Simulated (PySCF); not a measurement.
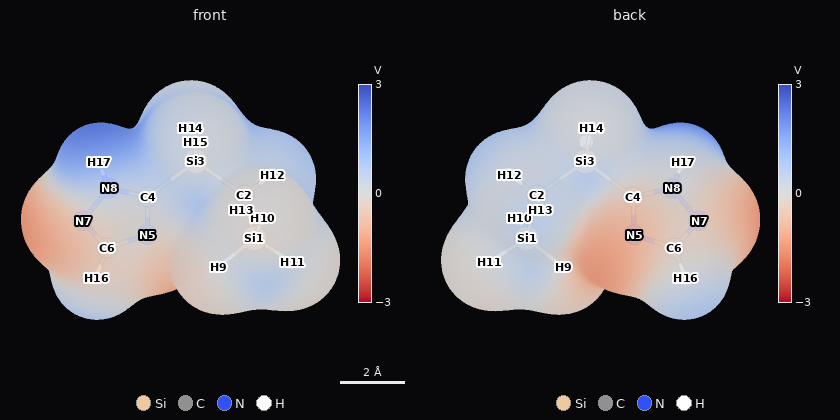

The picture shows: C3H9N3Si2. The electrostatic potential painted on the density surface at 0.001 e/bohr³, seen from the front and from behind; red is negative and blue positive.

Geometry: GFN2-xTB.

Level of theory: PBE0/pcSseg-1, SCF density, gas phase, non-relativistic in PySCF.

Input file:

```
{"job": {"kind": "nmr", "xc": "PBE0", "basis": "pcSseg-1"}, "charge": 0, "multiplicity": 1}
Si    -2.201859     1.057062    -0.365834
C     -1.681252    -0.776095    -0.338694
Si    -0.419301    -1.240358     0.988029
C      1.163167    -0.295322     0.638242
N      1.474694     0.270064    -0.513321
C      2.680256     0.823752    -0.299113
N      3.143196     0.639679     0.915305
N      2.175740    -0.071927     1.503848
H     -1.043083     1.927465    -0.537825
H     -2.877344     1.374023     0.898471
H     -3.150599     1.260361    -1.465827
H     -2.568403    -1.398199    -0.220230
H     -1.257146    -1.023254    -1.312004
H     -0.087475    -2.673637     0.982338
H     -0.839149    -0.867945     2.348377
H      3.219276     1.368378    -1.046750
H      2.262283    -0.362015     2.464539
```

Run with:

```sh
OMP_NUM_THREADS=1 python probes_run.py task.json out
```

Describe the electrostatic potential map.

The most negative region (about −1.4 V) lies over N5 and N7, the most positive (about +2.2 V) over H17.

What dipole moment does the calculation give?

Its dipole moment is 2.34 D.

Time and hardware: the PBE0/pcSseg-1 NMR shielding run behind this (17 atoms in its input) needed 1.7 min on one thread of Intel Xeon at 2.5 GHz, with a peak memory of 0.86 GiB. The host was shared with other jobs.
